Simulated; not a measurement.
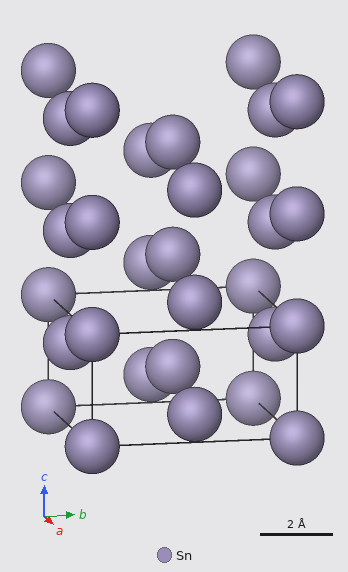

Starting structure of crystalline Sn (built on the beta type) (coarse preliminary run). A spheres-only model of the conventional cell (2 times the calculation's cell), repeated 1 × 1 × 3 with one cell outlined, seen slightly off an axis. Lengths and directions refer to the drawn axes.

These are results of an electronic-structure code, DFT PBE, scalar-relativistic, plane waves, PAW, not measurements.

Input file:
```yaml
crystal:
  lattice:
    - [-2.9159, 2.9159, 1.59095]
    - [2.9159, -2.9159, 1.59095]
    - [2.9159, 2.9159, -1.59095]
  atoms:
    - { symbol: Sn, position: [0.75, 0.25, 0.5] }
    - { symbol: Sn, position: [0.0, 0.0, 0.0] }
basis:
  ecutwfc: 600
  ecutrho_ratio: 5
kpoints:
  mp_grid: { grid: [8, 8, 8] }
hamiltonian:
  xc: pbe
scf:
  occupations: { method: gaussian, width: 0.05 }
output:
  forces: true
  stress: true
  eigenvalues: true
relax:
  f_tol: 0.03
  max_steps: 60
  cell: { stress_tol: 0.3 }
```

> Predict the outcome.

After 2 accepted moves (3 points after the start) the energy has fallen by 13.2 meV per atom. All forces vanish by symmetry, so only the cell relaxes. The pressure goes from 2.59 to −0.11 GPa. At 1 point the geometry stayed and the basis and grid were re-selected for the new cell (energy shift of less than 0.05 meV per atom at most each time). No atom moves by more than 0.005 Å relative to the cell. Cell: a = b 5.832 → 5.890 Å (+1.0 %), c 3.182 → 3.287 Å (+3.3 %). Volume +5.4 %. Among the contacts that change: Sn1–Sn1 3.182 → 3.287 Å, Sn1–Sn2 3.022 → 3.058 Å. The space group stays I4_1/amd (No. 141).

Step by step:

```
step  E − E(0), meV/atom  pressure, GPa  volume, Å³/atom                      note
   0                0.00           2.59           27.054                          
   1              -11.53          -0.81           28.932                          
   2              -13.22          -0.11           28.510                          
   3              -13.24          -0.11           28.510  same geometry, new basis
```

Final geometry:

```
CELL_PARAMETERS angstrom
-2.94507 2.94507 1.64354
2.94507 -2.94507 1.64354
2.94507 2.94507 -1.64354
ATOMIC_POSITIONS crystal
Sn 0.75000 0.25000 0.50000
Sn 0.00000 0.00000 0.00000
```

The end point in the same view:

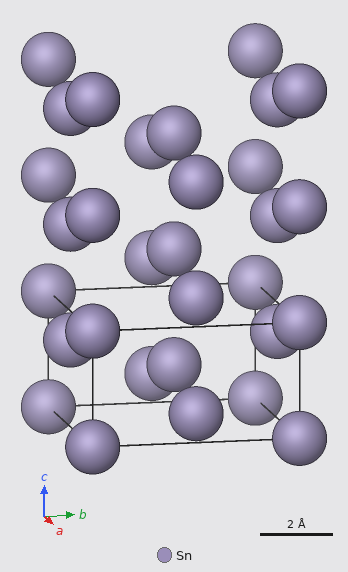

Cost: a run of the PBE cell relaxation behind this (2 atoms in its input) took 11 s of wall time on 2 threads (processor not recorded). The program was a development build.
